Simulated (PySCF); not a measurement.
Consider C$_{5}$H$_{6}$NSi (doublet).

Input

```
{"job": {"kind": "epr", "basis": "pcH-1"}, "charge": 0, "multiplicity": 2}
N      3.511463    -0.520504    -0.652983
C      2.527222    -0.271228    -0.122145
Si     0.919071     0.156931     0.736622
C     -0.055288     1.463587    -0.156296
C     -1.240480     0.920473    -0.641341
C     -1.465620    -0.410423    -0.403443
C     -0.415178    -1.158830     0.339554
H      1.233121     0.324889     2.158669
H      0.189306     2.499951    -0.312356
H     -1.956460     1.520678    -1.185051
H     -2.356911    -0.918399    -0.737072
H     -0.047760    -1.986280    -0.271705
H     -0.846876    -1.620358     1.229818
```

Command:

```sh
OMP_NUM_THREADS=1 python probes_run.py task.json out
```

Geometry: GFN2-xTB.

Theory: UKS B3LYP, pcH-1 on C H N Si, non-relativistic, mean-field spin-orbit, GIAO (PySCF 2.14.0, density-fitted response routines).

Question: What can the converged electron density, electron localisation function and spin density tell about the bonding?

Answer: C–C (1.37 Å): the density is about 2.2 e/Å³ at the midpoint; the ELF peaks at about 0.95 between the atoms; a covalent bond.
C–Si (1.86 Å): ρ is about 0.97 e/Å³ halfway; the ELF peaks at about 0.95 between the atoms; localised, covalent bonding.
C–H (1.08 Å): the density is about 2 e/Å³ at the midpoint; the ELF climbs to about 1 towards the hydrogen, as it does in any bond to H; an ordinary covalent bond to hydrogen.
C–C (1.49 Å): the density is about 1.7 e/Å³ at the midpoint; the ELF peaks at about 0.95 between the atoms, as expected for localised, covalent bonding.
The unpaired spin (1 electron) lies mostly on C4 (about 0.4) and C6 (about 0.4), in electrons by Hirshfeld's partition.

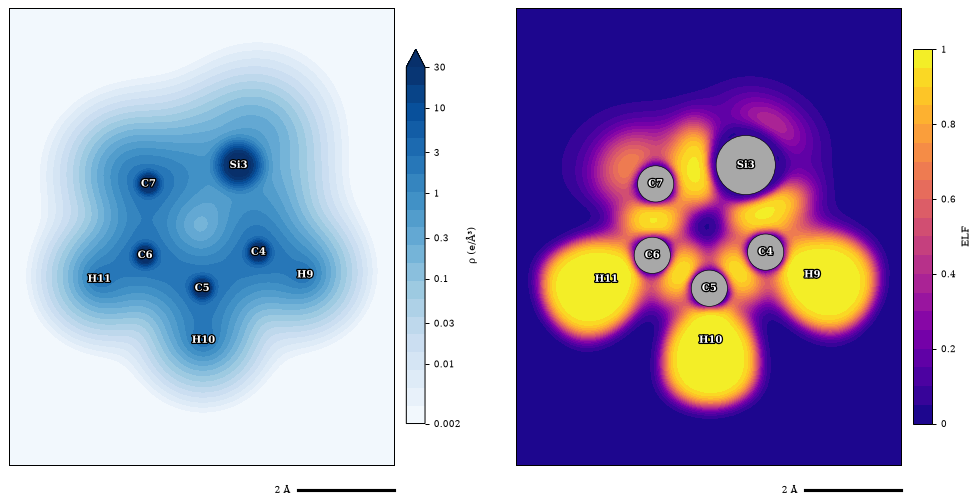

Computed electron density and electron localisation function on the plane of atoms C6, C5 and H10, in this order. Grey discs cover the atomic cores in the ELF map. 

Timing: the PySCF run behind this (13 atoms in its input) took 57 s of wall time on one thread of Arm Neoverse V2, with a peak memory of 0.88 GiB. The host was shared, so the time is rough.
